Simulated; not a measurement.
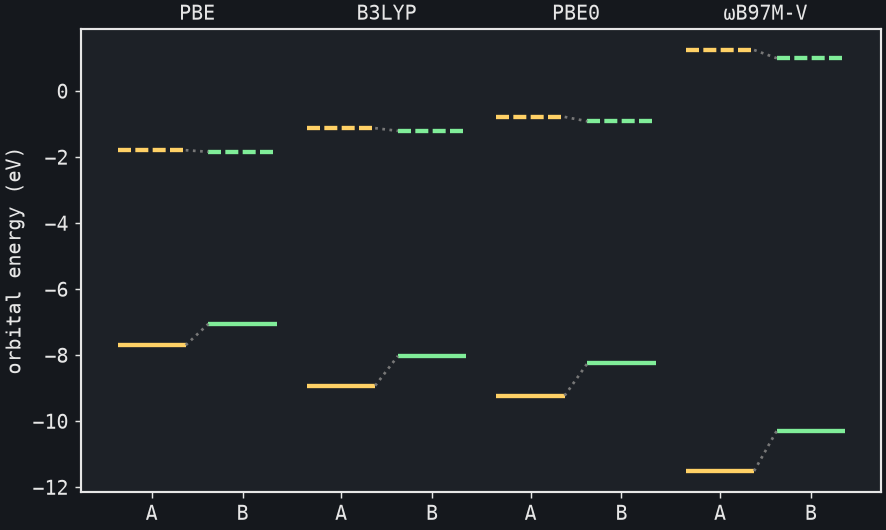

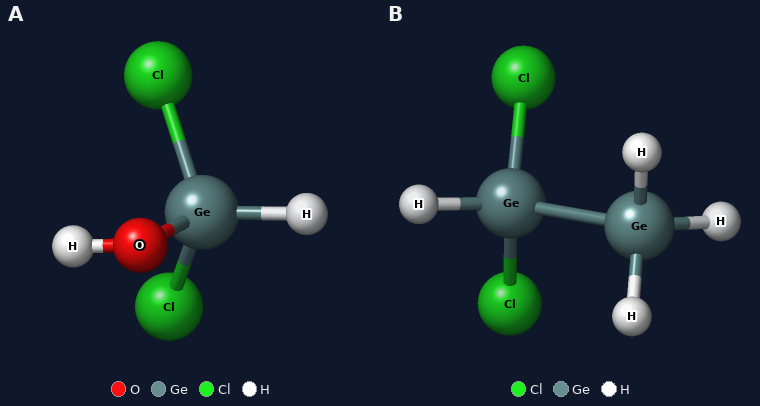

One change: A, GeH₂OCl₂ (SMILES [OH][GeH]([Cl])[Cl]), becomes B, Ge₂H₄Cl₂ (SMILES [Cl][GeH]([Cl])[GeH3]). OH on Ge is replaced by GeH₃. HOMO (solid) and LUMO (dashed) computed in def2-TZVPP at PBE0-D4/def2-TZVP geometries, both minima by their frequencies, gas phase. Empty levels above zero depend strongly on the basis.

What does the change do to HOMO and LUMO?

Answer. PBE: the HOMO rises by 0.65 eV, the LUMO falls by 0.05 eV, and the separation goes from 5.90 to 5.21 eV. B3LYP: the HOMO rises by 0.90 eV, the LUMO falls by 0.08 eV, and the separation goes from 7.80 to 6.82 eV. PBE0: the HOMO rises by 0.98 eV, the LUMO falls by 0.13 eV, and the separation goes from 8.44 to 7.33 eV. ωB97M-V: the HOMO rises by 1.22 eV, the LUMO falls by 0.25 eV, and the separation goes from 12.75 to 11.28 eV.

Do the functionals agree on the effect?

Answer. They agree on the direction for both levels; the HOMO shift lies between 0.65 and 1.22 eV and the LUMO shift between −0.25 and −0.05 eV, while the separations themselves differ by up to 6.9 eV between functionals.
